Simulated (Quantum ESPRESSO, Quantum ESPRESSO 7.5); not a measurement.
**2H-WSe2 on 2H-MoSe2, AA' stacking, stepped through the field along the normal**

What law, if any, do the results for 2H-WSe2 on 2H-MoSe2, AA' stacking follow against the field along the normal?

Main program and level: Quantum ESPRESSO 7.5; plane-wave DFT, PBE, GBRV ultrasoft pseudopotentials (geometry by pw.x at PBE-D3(BJ), GBRV ultrasoft).

## (1) Set-up

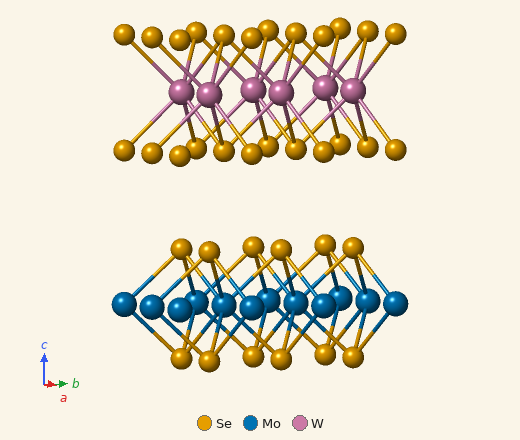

The cell as given, from the side, with the c axis up (selenium orange, molybdenum blue, tungsten pink). 2×3×1 cells are drawn. Bonds to atoms that aren't drawn are left out. Some periodic images of atoms are drawn too.

The cell holds 6 atoms: 4 Se, 1 Mo and 1 W. Its edges and angles: a = 3.320 Å, b = 3.320 Å, c = 27.471 Å, α = 90.0°, β = 90.0°, γ = 120.0°. Vacuum lies along c.

Set-up: Cell and atoms are relaxed without a field with a D3(BJ) correction and then held. Sawtooth field with dipole correction, 17 Å of vacuum in the starting cell, Fermi-Dirac smearing of 0.002 Ry; bands along a path at each field.

Members -0.05, 0.1, -0.1, 0.2, -0.2, 0.3 and -0.3 took the same steps and show in the table alone.

## (2) Relaxing cell and ions of the reference

What the set-up leaves free in this member is relaxed.

Input file ref.relax.in:

```
&control
  prefix = 'ref.relax'
  outdir = './out'
  pseudo_dir = './pseudo'
  nstep = 80
  forc_conv_thr = 0.0004
  calculation = 'vc-relax'
  etot_conv_thr = 1e-06
/
&system
  ibrav = 0
  nat = 6
  ntyp = 3
  ecutwfc = 50
  ecutrho = 250
  vdw_corr = 'grimme-d3'
  dftd3_version = 4
  occupations = 'smearing'
  smearing = 'fd'
  degauss = 0.004
/
&electrons
  conv_thr = 1e-09
  mixing_beta = 0.4
  electron_maxstep = 120
  mixing_mode = 'plain'
/
&ions
/
&cell
  cell_dofree = '2Dxy'
  press_conv_thr = 0.3
/
ATOMIC_SPECIES
  Se  78.9710  se_pbe_v1.uspp.F.UPF
  Mo  95.9500  mo_pbe_v1.uspp.F.UPF
  W   183.8400  w_pbe_v1.2.uspp.F.UPF
CELL_PARAMETERS angstrom
  3.32000000000000 0.00000000000000 0.00000000000000
  -1.66000000000000 2.87520434056434 0.00000000000000
  0.00000000000000 0.00000000000000 27.47141160745522
ATOMIC_POSITIONS crystal
  Se  0.333333333300 0.666666666700 0.309412567561
  Mo  0.000000000000 0.000000000000 0.373680536824
  Se  0.333333333300 0.666666666700 0.437948506086
  Se  0.000000000000 0.000000000000 0.554433237403
  W   0.333333333300 0.666666666700 0.622510334921
  Se  0.000000000000 0.000000000000 0.690587432439
K_POINTS automatic
  12 12 1 0 0 0
```

Command:

```bash
> OMP_NUM_THREADS=1 mpirun -n 4 pw.x -nk 4 -in ref.relax.in > ref.relax.out
```

The log of the run:

```text
Program PWSCF v.7.5 starts
[citation notice left out]

     Parallel version (MPI & OpenMP), running on       4 processor cores
     Number of MPI processes:                 4
     Threads/MPI process:                     1

     MPI processes distributed on     1 nodes
[...]
Current dimensions of program PWSCF are:
     Max number of different atomic species (ntypx) = 10
     Max number of k-points (npk) =  40000
     Max angular momentum in pseudopotentials (lmaxx) =  4
     Message from routine setup:
     using ibrav=0 with symmetry is DISCOURAGED, use correct ibrav instead

     K-points division:     npool     =       4
     Subspace diagonalization in iterative solution of the eigenvalue problem:
     a serial algorithm will be used

     G-vector sticks info
     --------------------
     sticks:   dense  smooth     PW     G-vecs:    dense   smooth      PW
     Sum         673     547    163               118137    84527   13909

     Using Slab Decomposition

     bravais-lattice index     =            0
     lattice parameter (alat)  =       6.2739  a.u.
     unit-cell volume          =    1769.6378 (a.u.)^3
     number of atoms/cell      =            6
     number of atomic types    =            3
     number of electrons       =        52.00
     number of Kohn-Sham states=           31
     kinetic-energy cutoff     =      50.0000  Ry
     charge density cutoff     =     250.0000  Ry
     scf convergence threshold =      1.0E-09
     mixing beta               =       0.4000
     number of iterations used =            8  plain     mixing
     energy convergence thresh.=      1.0E-06
     force convergence thresh. =      4.0E-04
     press convergence thresh. =      3.0E-01
     Exchange-correlation= SLA  PW   PBE  PBE
                           (   1   4   3   4   0   0   0)
     nstep                     =           80

     celldm(1)=   6.273891  celldm(2)=   0.000000  celldm(3)=   0.000000
     celldm(4)=   0.000000  celldm(5)=   0.000000  celldm(6)=   0.000000

     crystal axes: (cart. coord. in units of alat)
               a(1) = (   1.000000   0.000000   0.000000 )
               a(2) = (  -0.500000   0.866025   0.000000 )
               a(3) = (   0.000000   0.000000   8.274522 )

     reciprocal axes: (cart. coord. in units 2 pi/alat)
               b(1) = (  1.000000  0.577350 -0.000000 )
               b(2) = (  0.000000  1.154701  0.000000 )
               b(3) = (  0.000000 -0.000000  0.120853 )

     PseudoPot. # 1 for Se read from file:
     ./pseudo/se_pbe_v1.uspp.F.UPF
     Pseudo is Ultrasoft + core correction, Zval =  6.0
     Generated by new atomic code, or converted to UPF format
     Using radial grid of  877 points,  6 beta functions with:
                l(1) =   0
                l(2) =   0
                l(3) =   1
                l(4) =   1
                l(5) =   2
                l(6) =   2
     Q(r) pseudized with  8 coefficients,  rinner =    1.300   1.300   1.300
                                                       1.300   1.300

     PseudoPot. # 2 for Mo read from file:
     ./pseudo/mo_pbe_v1.uspp.F.UPF
     Pseudo is Ultrasoft + core correction, Zval = 14.0
     Generated by new atomic code, or converted to UPF format
     Using radial grid of  889 points,  6 beta functions with:
                l(1) =   0
                l(2) =   0
                l(3) =   1
                l(4) =   1
                l(5) =   2
                l(6) =   2
     Q(r) pseudized with  6 coefficients,  rinner =    1.000   1.000   1.000
                                                       1.000   1.000

     PseudoPot. # 3 for W  read from file:
     ./pseudo/w_pbe_v1.2.uspp.F.UPF
     Pseudo is Ultrasoft + core correction, Zval = 14.0
     Generated by new atomic code, or converted to UPF format
     Using radial grid of  923 points,  8 beta functions with:
                l(1) =   0
                l(2) =   0
                l(3) =   0
                l(4) =   1
                l(5) =   1
                l(6) =   2
                l(7) =   2
                l(8) =   3
     Q(r) pseudized with  6 coefficients,  rinner =    1.350   1.350   1.350
                                                       1.350   1.350   1.350
                                                       1.350

     atomic species   valence    mass     pseudopotential
     Se                6.00    78.97100     Se( 1.00)
     Mo               14.00    95.95000     Mo( 1.00)
     W                14.00   183.84000     W ( 1.00)

      6 Sym. Ops. (no inversion) found

   Cartesian axes

     site n.     atom                  positions (alat units)
         1        Se     tau(   1) = (  -0.0000000   0.5773503   2.5602410  )
         2        Mo     tau(   2) = (   0.0000000   0.0000000   3.0920277  )
         3        Se     tau(   3) = (  -0.0000000   0.5773503   3.6238144  )
         4        Se     tau(   4) = (   0.0000000   0.0000000   4.5876698  )
         5        W      tau(   5) = (  -0.0000000   0.5773503   5.1509752  )
         6        Se     tau(   6) = (   0.0000000   0.0000000   5.7142806  )

     --------------------------------------------
     DFT-D3 Dispersion Correction (3-body terms):
     --------------------------------------------
       Reference C6 values for interpolation:

         atom   Coordination number   C6
         Se         0.000           427.35
         Se         0.990           427.57
         Se         1.981           421.05
         Mo         0.000          1691.79
         Mo         1.942          1004.01
         Mo        11.056           674.22
         W          0.000          1628.72
         W          1.929          1086.81
         W         10.915           796.19

       Values used:

         atom   Coordination number  R0_AB[au]  C6      C8
         Se         3.818            3.332    421.05  29958.36
         Mo         8.787            3.547    674.22  77634.20
         Se         3.925            3.332    421.05  29958.36
         Se         3.791            3.332    421.05  29958.36
         W          8.392            3.766    796.19 128250.55
         Se         3.683            3.332    421.05  29958.36

         Molecular C6 ( Ry / a.u.^6 ) =     18554.56

     number of k points=    19  Fermi-Dirac smearing, width (Ry)=  0.0040
                       cart. coord. in units 2pi/alat
        k(    1) = (   0.0000000   0.0000000   0.0000000), wk =   0.0138889
        k(    2) = (   0.0000000   0.0962250   0.0000000), wk =   0.0833333
        k(    3) = (   0.0000000   0.1924501   0.0000000), wk =   0.0833333
[...]
Computing stress (Cartesian axis) and pressure

     negative rho (up, down):  7.119E-02 0.000E+00
          total   stress  (Ry/bohr**3)                   (kbar)     P=      -40.21
  -0.00017813  -0.00000000  -0.00000000          -26.20       -0.00       -0.00
  -0.00000000  -0.00017813   0.00000000           -0.00      -26.20        0.00
  -0.00000000   0.00000000  -0.00046382           -0.00        0.00      -68.23

     Energy error            =      2.9E-02 Ry
     Gradient error          =      7.6E-02 Ry/Bohr
     Cell gradient error     =      2.6E+01 kbar

     number of scf cycles    =   2
     number of bfgs steps    =   1

     enthalpy           old  =    -473.2746818662 Ry
     enthalpy           new  =    -473.3031824313 Ry

     CASE: enthalpy          _new < enthalpy          _old

     new trust radius        =       0.1120135752 bohr
     new conv_thr            =       0.0000000010 Ry

     new unit-cell volume =   1722.81225 a.u.^3 (   255.29444 Ang^3 )
     density =      3.87451 g/cm^3

CELL_PARAMETERS (angstrom)
   3.275781089  -0.000000000   0.000000000
  -1.637890545   2.836909640   0.000000000
   0.000000000   0.000000000  27.471411607

ATOMIC_POSITIONS (crystal)
Se               0.3333333333        0.6666666667        0.3116292954
Mo               0.0000000000        0.0000000000        0.3737123306
Se               0.3333333333        0.6666666667        0.4358440712
Se              -0.0000000000       -0.0000000000        0.5584286493
W                0.3333333333        0.6666666667        0.6224900794
Se              -0.0000000000       -0.0000000000        0.6864681893

[...]
NEW-OLD atomic charge density approx. for the potential
     New effective cutoffs (rho, wfc):  256.38   51.35

     negative rho (up, down):  7.100E-02 0.000E+00

     total cpu time spent up to now is      183.0 secs

     per-process dynamical memory:   148.3 Mb

     Self-consistent Calculation

     iteration #  1     ecut=    50.00 Ry     beta= 0.40
     Davidson diagonalization with overlap
     c_bands:  1 eigenvalues not converged
     ethr =  1.00E-06,  avg # of iterations = 11.2

     negative rho (up, down):  7.101E-02 0.000E+00

     total cpu time spent up to now is      193.1 secs

     total energy              =    -473.32031459 Ry
     estimated scf accuracy    <       0.00429299 Ry

[...]
iteration # 13     ecut=    50.00 Ry     beta= 0.40
[...]
negative rho (up, down):  7.096E-02 0.000E+00

[...]
End of self-consistent calculation

[...]
the Fermi energy is     2.9869 ev

!    total energy              =    -473.32203354 Ry
     estimated scf accuracy    <          1.3E-10 Ry
     smearing contrib. (-TS)   =      -0.00000021 Ry
     internal energy E=F+TS    =    -473.32203333 Ry

     The total energy is F=E-TS. E is the sum of the following terms:
     one-electron contribution =   -2754.90297520 Ry
     hartree contribution      =    1383.78478487 Ry
     xc contribution           =    -179.44034947 Ry
     ewald contribution        =    1077.40132812 Ry
     DFT-D3 Dispersion         =      -0.16482165 Ry

     convergence has been achieved in  13 iterations

     negative rho (up, down):  7.096E-02 0.000E+00

     Forces acting on atoms (cartesian axes, Ry/au):

     atom    1 type  1   force =     0.00000000    0.00000000    0.01812369
     atom    2 type  2   force =     0.00000000    0.00000000    0.00134743
     atom    3 type  1   force =     0.00000000    0.00000000   -0.01576124
     atom    4 type  1   force =    -0.00000000   -0.00000000    0.04030716
     atom    5 type  3   force =     0.00000000    0.00000000   -0.00161655
     atom    6 type  1   force =     0.00000000    0.00000000   -0.04240050

     Total force =     0.063275     Total SCF correction =     0.000034

     Computing stress (Cartesian axis) and pressure

     negative rho (up, down):  7.096E-02 0.000E+00
          total   stress  (Ry/bohr**3)                   (kbar)     P=      -18.86
  -0.00006560   0.00000000  -0.00000000           -9.65        0.00       -0.00
   0.00000000  -0.00006560  -0.00000000            0.00       -9.65       -0.00
   0.00000000   0.00000000  -0.00025352            0.00        0.00      -37.29

     Energy error            =      1.9E-02 Ry
     Gradient error          =      4.2E-02 Ry/Bohr
     Cell gradient error     =      9.6E+00 kbar

     number of scf cycles    =   3
     number of bfgs steps    =   2

     enthalpy           old  =    -473.3031824313 Ry
     enthalpy           new  =    -473.3220335392 Ry

     CASE: enthalpy          _new < enthalpy          _old

     new trust radius        =       0.1233660454 bohr
     new conv_thr            =       0.0000000010 Ry

     new unit-cell volume =   1703.71015 a.u.^3 (   252.46380 Ang^3 )
     density =      3.91795 g/cm^3

CELL_PARAMETERS (angstrom)
   3.257569958  -0.000000000   0.000000000
  -1.628784979   2.821138339   0.000000000
   0.000000000   0.000000000  27.471411607

ATOMIC_POSITIONS (crystal)
Se               0.3333333333        0.6666666667        0.3127084631
Mo               0.0000000000        0.0000000000        0.3737733506
Se               0.3333333333        0.6666666667        0.4348782131
Se              -0.0000000000       -0.0000000000        0.5607012313
W                0.3333333333        0.6666666667        0.6224195474
Se              -0.0000000000       -0.0000000000        0.6840918098

[...]
NEW-OLD atomic charge density approx. for the potential
     New effective cutoffs (rho, wfc):  259.16   51.93

     negative rho (up, down):  7.083E-02 0.000E+00

     total cpu time spent up to now is      251.8 secs

     per-process dynamical memory:   148.3 Mb

[...]
!    total energy              =    -473.32765803 Ry
[...]
Total force =     0.008287     Total SCF correction =     0.000084
[...]
number of bfgs steps    =   3
[...]
new trust radius        =       0.0150844297 bohr
[...]
!    total energy              =    -473.32799791 Ry
[...]
Total force =     0.005952     Total SCF correction =     0.000036
[...]
number of bfgs steps    =   4
[...]
new trust radius        =       0.0138214232 bohr
[...]
!    total energy              =    -473.32818808 Ry
[...]
Total force =     0.006712     Total SCF correction =     0.000035
[...]
number of bfgs steps    =   5
[...]
new trust radius        =       0.0152035655 bohr
[...]
!    total energy              =    -473.32927321 Ry
[...]
Total force =     0.017300     Total SCF correction =     0.000028
[...]
number of bfgs steps    =  15
[...]
new trust radius        =       0.1200452007 bohr
[...]
!    total energy              =    -473.32968097 Ry
[...]
Total force =     0.018087     Total SCF correction =     0.000095
[...]
number of bfgs steps    =  16
[...]
new trust radius        =       0.0797803059 bohr
[...]
Self-consistent Calculation

     iteration #  1     ecut=    50.00 Ry     beta= 0.40
     Davidson diagonalization with overlap
     ethr =  1.00E-06,  avg # of iterations =  9.8

     negative rho (up, down):  7.112E-02 0.000E+00

     total cpu time spent up to now is     1113.0 secs

     total energy              =    -473.32926051 Ry
     estimated scf accuracy    <       0.00179724 Ry

[...]
iteration #  5     ecut=    50.00 Ry     beta= 0.40
[...]
negat
[key lines of the parts left out:]
total energy              =    -473.32995883 Ry
the Fermi energy is     2.9605 ev
convergence has been achieved in  12 iterations
```

Run time: 25 min. Hardware: 4 MPI ranks of Arm Neoverse V1, shared host; peak memory 1.4 GiB.

Step by step:

```csv
step,energy less that of the first step (eV),largest force (eV/Å),volume (Å³)
1,0.0000,2.6182,262.23
2,-0.3878,1.9591,258.67
3,-0.6443,1.0902,255.29
4,-0.7208,0.1558,252.46
5,-0.7254,0.1235,253.39
6,-0.7280,0.1326,254.23
7,-0.7303,0.1015,255.17
8,-0.7316,0.0935,256.18
9,-0.7320,0.0696,256.37
10,-0.7323,0.0651,256.49
11,-0.7329,0.0630,256.60
12,-0.7336,0.1091,256.71
13,-0.7346,0.1624,256.84
14,-0.7361,0.2191,256.97
15,-0.7387,0.2746,257.10
16,-0.7428,0.3226,257.23
17,-0.7483,0.3148,257.23
18,-0.7524,0.2141,257.00
19,-0.7556,0.0533,256.57
20,-0.7559,0.0021,256.46
21,-0.7559,0.0006,256.48
22,-0.7544,0.0011,256.48
```

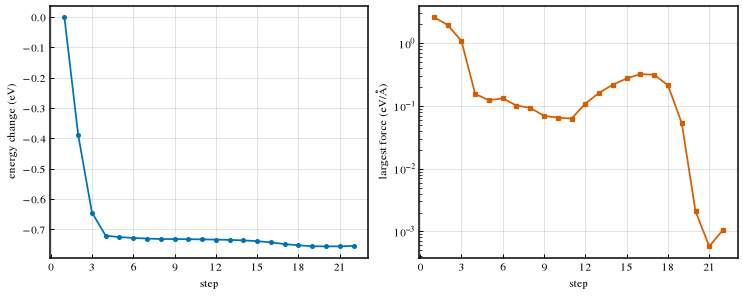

Energy and largest force along the relaxation.

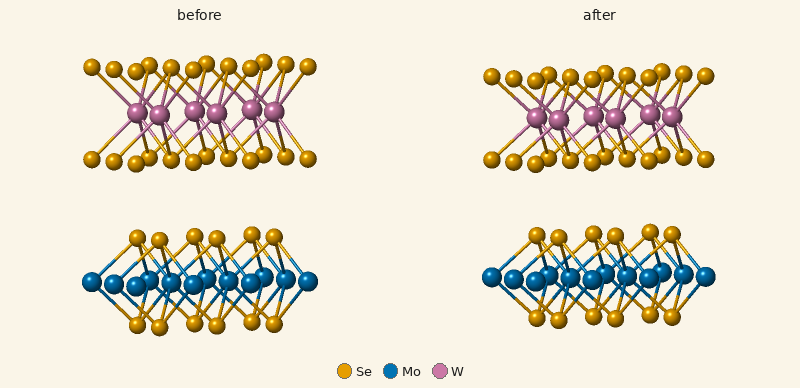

Before and after, at one scale. Bonds to atoms that aren't drawn are left out.

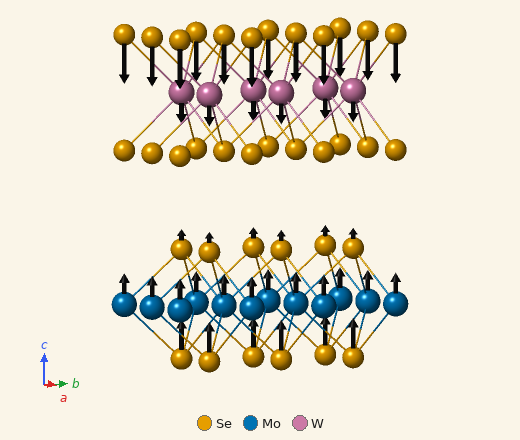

Displacements in the relaxation, exaggerated, measured against the changing cell; the longest in the cell stands for 0.38 Å. Bonds to atoms that aren't drawn are left out. 2×3×1 cells are drawn. Some periodic images of atoms are drawn too.

```csv
cell as run,before,after,change
a (Å),3.320,3.283,-1.1 %
b (Å),3.320,3.283,-1.1 %
```

The atoms that moved most (Å, along periodic axes as changes of fractional coordinates times the final cell, across vacuum about the mean position):

```csv
atom,dx,dy,dz,length
Se6,0.000,0.000,-0.381,0.381
Se1,0.000,0.000,0.290,0.290
Mo2,0.000,0.000,0.198,0.198
W5,0.000,0.000,-0.198,0.198
Se3,0.000,0.000,0.105,0.105
Se4,0.000,0.000,-0.014,0.014
```

Final coordinates:

```cif
data_structure
_symmetry_space_group_name_H-M 'P 1'
_symmetry_Int_Tables_number 1
_cell_length_a 3.2834
_cell_length_b 3.2834
_cell_length_c 27.4714
_cell_angle_alpha 90.000
_cell_angle_beta 90.000
_cell_angle_gamma 120.000
_cell_volume 256.48
loop_
_atom_site_label
_atom_site_type_symbol
_atom_site_fract_x
_atom_site_fract_y
_atom_site_fract_z
_atom_site_occupancy
Se1 Se 0.33333 0.66667 0.31996 1
Mo2 Mo 0.00000 0.00000 0.38087 1
Se3 Se 0.33333 0.66667 0.44178 1
Se4 Se 0.00000 0.00000 0.55394 1
W5 W 0.33333 0.66667 0.61532 1
Se6 Se 0.00000 0.00000 0.67670 1
```

 The last row is no step: it is a fresh SCF in the final cell with a new plane-wave basis, +2 meV from the row before.

Numbers from this step:

| Property | Result |
| --- | --- |
| free energy | -6439.9844 eV |
| Fermi energy | 2.981 eV |

[end of part 1 of 4]

[Logs are printed without paths, hosts, clocks, repeated set-up lines and the standing remarks that a program may print on its own settings, such as how far it seeks lower states.]

[Hosts, paths, dates, database ids (printed as entryN), source tags and the programs' standing remarks are cut or masked in the printed files.]

[Maps of the electrostatic potential energy from the unnamed code leave out the sawtooth potential of an applied field or a dipole correction, so their vacuum need not be flat; planar profiles and work functions include it.]
